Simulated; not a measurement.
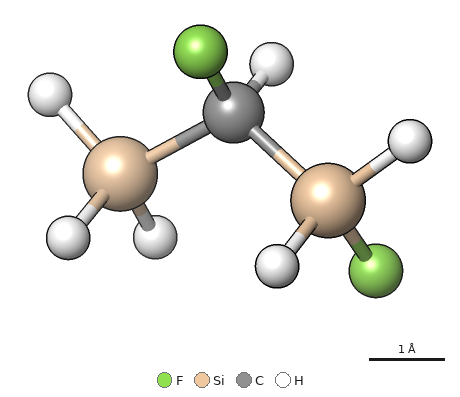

CH6F2Si2, before the relaxation. The picture is a ball-and-stick view, seen from a free direction.

The start comes from PBE-D4/def2-SVP.

The calculation used an electronic-structure code, RKS PBE0-D4/def2-TZVP.

Input
```yaml
crystal:
  periodic: [false, false, false]
  atoms:
    - {symbol: F, position_ang: [-2.176503, 0.874311, -0.731293]}
    - {symbol: Si, position_ang: [-1.339935, 0.639101, 0.662446]}
    - {symbol: C, position_ang: [0.000791, -0.674400, 0.349973]}
    - {symbol: F, position_ang: [0.619167, -0.860467, 1.614962]}
    - {symbol: Si, position_ang: [1.346969, -0.213780, -0.928588]}
    - {symbol: H, position_ang: [-2.283215, 0.153038, 1.722612]}
    - {symbol: H, position_ang: [-0.697441, 1.933903, 1.062367]}
    - {symbol: H, position_ang: [-0.478692, -1.634060, 0.043594]}
    - {symbol: H, position_ang: [2.007050, 1.068308, -0.506908]}
    - {symbol: H, position_ang: [2.372908, -1.309165, -0.996640]}
    - {symbol: H, position_ang: [0.694302, -0.033590, -2.271825]}
basis:
  gaussian: {orbitals: def2-TZVP}
hamiltonian: {xc: pbe0, dispersion: d4}
relax: {f_tol: 0.005, max_steps: 150}
```

Launched with:
```bash
dft run in.yaml --threads 4 --pin off --events-out ev --progress --plain --max-ram 10444MiB
```

### Predict the outcome.

The largest move after the best rigid fit is that of F1, 0.066 Å. Largest moves by element: F 0.066 Å, H 0.047 Å, Si 0.016 Å, C 0.013 Å. Among the contacts that change: F1–Si2 1.642 → 1.602 Å, Si5–H11 1.504 → 1.486 Å, Si2–H6 1.500 → 1.481 Å, C3–H8 1.116 → 1.098 Å. After 5 accepted moves (6 points after the start) the energy has fallen by 5.63 kJ/mol. The largest force component goes from 1.1 to 0.0027 eV/Å. The line search rejected the trial step at point 5 of the run, counted from 0.

Final geometry:

```xyz
11

F    -2.1157    0.8535   -0.7152
Si   -1.3245    0.6357    0.6601
C     0.0070   -0.6636    0.3535
F     0.6199   -0.8920    1.6036
Si    1.3364   -0.2081   -0.9192
H    -2.2824    0.1656    1.6878
H    -0.7098    1.9237    1.0575
H    -0.4701   -1.6022    0.0422
H     1.9878    1.0655   -0.5227
H     2.3501   -1.2902   -0.9918
H     0.6668   -0.0448   -2.2352
```

The end point in the same view:

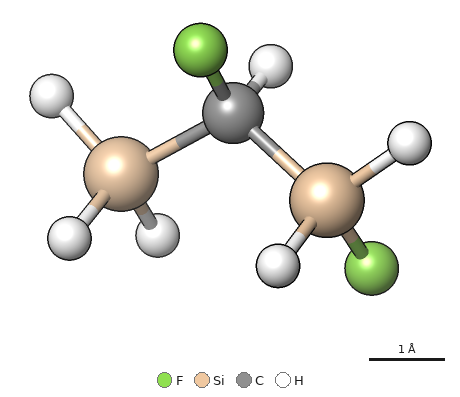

The PBE0-D4/def2-TZVP relaxation behind this (11 atoms in its input) took 26 s on 4 threads of Arm Neoverse V1. The host was shared, so the time is rough. The program was a development build.
